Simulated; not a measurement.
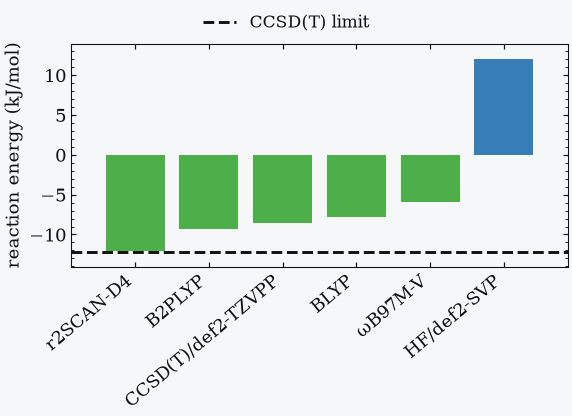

Electronic reaction energy of NbHOClF₃ ([OH][Nb]([F])([F])([F])[Cl]) + HCl (Cl) → NbCl₂F₃ ([F][Nb]([F])([F])([Cl])[Cl]) + H₂O (O) (SMILES in brackets) at several levels (functionals in def2-TZVPP unless a basis is named), isolated molecules at PBE0-D4 triple-zeta geometries, minima by their frequencies, no zero-point or thermal terms. The line is frozen-core CCSD(T) at the basis limit (MP2 extrapolated from triple and quadruple zeta, plus CCSD(T) less MP2 in a smaller set). B2PLYP holds a correlation term that converges slowly with the basis, so part of the distance to the limit is basis error. No dispersion term is added to B2PLYP and BLYP. The distance of CCSD(T)/def2-TZVPP and HF/def2-SVP to the limit includes basis error. Core potentials past Kr.

What range do the values span, the line included?

From −12.2 kJ/mol (CCSD(T) limit) to 12.0 kJ/mol (HF/def2-SVP).

Which level comes closest to the line (CCSD(T) limit), and which misses most?

Closest r2SCAN-D4 (−12.1 kJ/mol), against −12.2 kJ/mol; farthest HF/def2-SVP (12.0 kJ/mol).

Note: outer-core shells are correlated without core-valence functions, which makes the correlated values less sure.
